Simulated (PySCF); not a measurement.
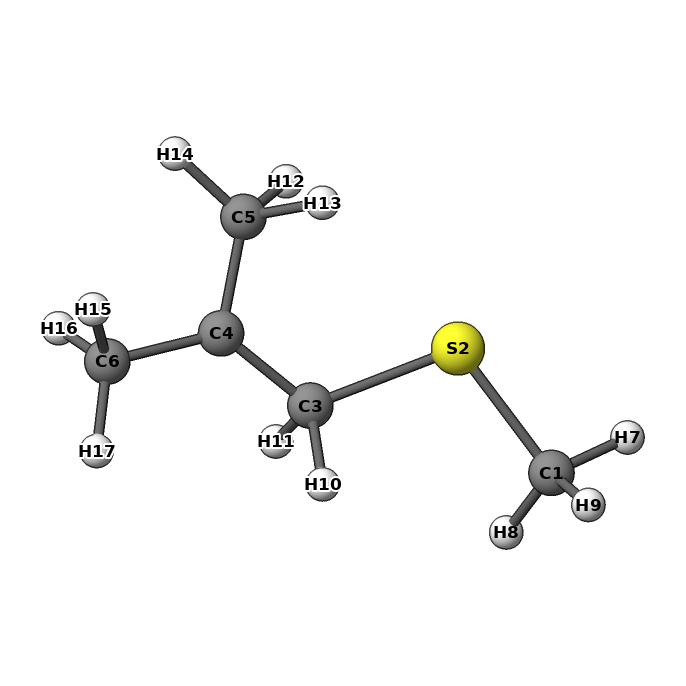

The questions are on ESP-fitted charges. Charge +1, singlet. Geometry: a distorted geometry made from a computed GFN2-xTB structure, not a minimum. Properties computed with PBE0/pcSseg-1, gas phase (PySCF 2.14.0).

List the ESP-fitted charges.

```csv
atom,value (e)
C1,−0.42
S2,−0.02
C3,−0.65
C4,0.60
C5,−0.39
C6,−0.60
H7,0.21
H8,0.19
H9,0.21
H10,0.28
H11,0.32
H12,0.20
H13,0.19
H14,0.17
H15,0.24
H16,0.24
H17,0.22
```

Run time: the PBE0/pcSseg-1 NMR shielding run behind this (17 atoms in its input) took 44 s (wall time) on one thread of Arm Neoverse N1, with a peak memory of 0.74 GiB. The host was shared with other jobs, which can slow a run.
